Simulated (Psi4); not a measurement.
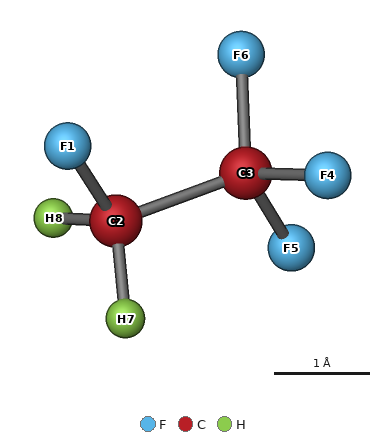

Fig. 1: The input geometry (ball-and-stick view, seen at a tilt; atoms are numbered from 1 in the order of the input).

**C2H2F4 (charge +1): single-point calculation**

- system: C2H2F4, charge +1, multiplicity 2
- method: HF/cc-pVDZ, UHF (Psi4 1.11)

The run did not end well. The geometry is that of the parent species in another charge or spin state. The geometry comes from this level: PBE0-D4/def2-TZVP.

## Output
```
Psi4 1.11 release

   => Loading Basis Set <=

    Name: CC-PVDZ
    Role: ORBITAL
    Keyword: BASIS

         ---------------------------------------------------------
                                   SCF
                              UHF Reference
                        1 Threads,   1525 MiB Core
         ---------------------------------------------------------

  ==> Geometry <==

    Molecular point group: c1
    Full point group: C1

    Geometry (in Angstrom), charge = 1, multiplicity = 2:

       Center              X                  Y                   Z               Mass
    ------------   -----------------  -----------------  -----------------  -----------------
         F           -0.000028942545     1.200285170318    -1.563579036199    18.998403162730
         C           -0.000028942545     1.200285170318    -0.199401036199    12.000000000000
         C           -0.000028942545    -0.224419281293     0.313641542204    12.000000000000
         F            1.077399264953    -0.897056767490    -0.088747680754    18.998403162730
         F           -0.000946636645    -0.202662147785     1.652483454955    18.998403162730
         F           -1.076378973488    -0.897729724185    -0.090302674071    18.998403162730
         H            0.896465830001     1.703940928410     0.169568292582     1.007825032230
         H           -0.896619468524     1.703835416896     0.169521086944     1.007825032230

  Running in c1 symmetry.

  Rotational constants: A =      0.17920  B =      0.09358  C =      0.09220 [cm^-1]
  Rotational constants: A =   5372.36956  B =   2805.47582  C =   2764.03793 [MHz]
  Nuclear repulsion =  273.039974857593165

  Charge       = 1
  Multiplicity = 2
  Electrons    = 49
  Nalpha       = 25
  Nbeta        = 24

  ==> Algorithm <==

  SCF Algorithm Type is PK.
  DIIS enabled.
  MOM enabled.
  Fractional occupation disabled.
  Guess Type is SAD.
  Energy threshold   = 1.00e-09
  Density threshold  = 1.00e-06
  Integral threshold = 1.00e-12

  ==> Primary Basis <==

  Basis Set: CC-PVDZ
    Blend: CC-PVDZ
    Number of shells: 42
    Number of basis functions: 94
    Number of Cartesian functions: 100
    Spherical Harmonics?: true
    Max angular momentum: 2

  ==> Integral Setup <==

  Using in-core PK algorithm.
   Calculation information:
      Number of atoms:                   8
      Number of AO shells:              42
      Number of primitives:            142
      Number of atomic orbitals:       100
      Number of basis functions:        94

      Integral cutoff                 1.00e-12
      Number of threads:                 1

  Performing in-core PK
  Using 19940690 doubles for integral storage.
  We computed 383414 shell quartets total.
  Whereas there are 408156 unique shell quartets.

  ==> DiskJK: Disk-Based J/K Matrices <==

    J tasked:                  Yes
    K tasked:                  Yes
    wK tasked:                  No
    Memory [MiB]:             1144
    Schwarz Cutoff:          1E-12

  Minimum eigenvalue in the overlap matrix is 4.6771594948E-03.
  Reciprocal condition number of the overlap matrix is 9.9832802874E-04.
    Using symmetric orthogonalization.

  ==> Pre-Iterations <==

  SCF Guess: Superposition of Atomic Densities via on-the-fly atomic UHF (no occupation information).

   -------------------------
    Irrep   Nso     Nmo
   -------------------------
     A         94      94
   -------------------------
    Total      94      94
   -------------------------

  ==> Iterations <==

                        Total Energy        Delta E     RMS |[F,P]|

   @UHF iter SAD:  -473.97851309433997   -4.73979e+02   0.00000e+00
   @UHF iter   1:  -473.98727457586364   -8.76148e-03   6.88525e-03 ADIIS/DIIS
   @UHF iter   2:  -474.11220222298590   -1.24928e-01   4.51490e-03 ADIIS/DIIS
   @UHF iter   3:  -474.17420297342358   -6.20008e-02   7.99579e-04 ADIIS/DIIS
   @UHF iter   4:  -474.17743304284579   -3.23007e-03   2.96806e-04 ADIIS/DIIS
   @UHF iter   5:  -474.17819570011613   -7.62657e-04   1.22047e-04 ADIIS/DIIS/MOM
   @UHF iter   6:  -474.17848624904514   -2.90549e-04   1.15175e-04 ADIIS/DIIS/MOM
   @UHF iter   7:  -474.17868984236657   -2.03593e-04   9.32938e-05 DIIS/MOM
   @UHF iter   8:  -474.17900154354766   -3.11701e-04   9.51811e-05 DIIS/MOM
   @UHF iter   9:  -474.17910686524874   -1.05322e-04   9.58998e-05 DIIS/MOM
[... 81 lines of further cycles ...]
   @UHF iter  91:  -472.56415632401604   -1.45829e+00   3.48388e-03 ADIIS/DIIS/MOM
   @UHF iter  92:  -472.63156322256827   -6.74069e-02   3.16864e-03 ADIIS/DIIS/MOM
   @UHF iter  93:  -472.38811432811127    2.43449e-01   4.95479e-03 ADIIS/DIIS/MOM
   @UHF iter  94:  -471.54657552793492    8.41539e-01   3.74963e-03 ADIIS/DIIS/MOM
   @UHF iter  95:  -470.19644688810865    1.35013e+00   6.39582e-03 ADIIS/DIIS/MOM
   @UHF iter  96:  -471.57425045858162   -1.37780e+00   3.24109e-03 ADIIS/DIIS/MOM
   @UHF iter  97:  -471.46675508142874    1.07495e-01   6.43355e-03 ADIIS/DIIS/MOM
   @UHF iter  98:  -469.31782651963476    2.14893e+00   1.04221e-02 ADIIS/DIIS/MOM
   @UHF iter  99:  -469.34635624654760   -2.85297e-02   1.02629e-02 ADIIS/DIIS/MOM
   @UHF iter 100:  -469.36451595092240   -1.81597e-02   1.01827e-02 ADIIS/DIIS/MOM

PsiException: Could not converge SCF iterations in 100 iterations.

  Failed to converge.

psi4.driver.p4util.exceptions.SCFConvergenceError: Could not converge SCF iterations in 100 iterations.

Printing out the relevant lines from the Psithon --> Python processed input file:
    core.set_global_option("E_CONVERGENCE", 1e-09)
    core.set_global_option("D_CONVERGENCE", 1e-06)
    core.set_global_option("SCF_TYPE", "pk")
    core.set_global_option("MAXITER", 100)
    core.set_global_option("MOM_START", 5)
--> E, wfn = energy("hf/cc-pVDZ", return_wfn=True)

!-------------------------------------------------------!
!                                                       !
!  Could not converge SCF iterations in 100 iterations. !
!                                                       !
!-------------------------------------------------------!

    Psi4 run time: 0:00:11.59
```

This output came from the following input.

## Input (job.dat)
```
memory 1600 mb

molecule {
  1 2
  F
  C 1 1.364178
  C 2 1.514264 1 109.80418
  F 3 1.33237 2 111.87985 1 60.62484
  F 3 1.339019 4 108.10307 2 -119.86914
  F 3 1.332309 4 107.85441 5 -116.66945
  H 2 1.092479 1 109.73899 3 119.32752
  H 2 1.092493 7 110.29873 1 -121.01402
  symmetry c1
  no_reorient
  no_com
}

set reference uhf
set puream true
set e_convergence 1e-09
set d_convergence 1e-06
set scf_type pk
set maxiter 100
set mom_start 5

E, wfn = energy("hf/cc-pVDZ", return_wfn=True)
```

Command:
```bash
psi4 -n 1 job.dat job.out
```

## Outcome

| quantity | value |
| --- | --- |
| outcome | not converged |
| hardware | 1 thread of Intel Xeon (Sapphire Rapids), 64 GiB of memory available, shared host |
| wall time | 13 s |
| peak memory | 0.35 GiB |

## Diagnosis

The run did not converge: “Could not converge SCF iterations in 100 iterations.” Its last values are not results. The record of the run, not the program, notes: occupations held by overlap or a lasting level shift; may not be the lowest state.
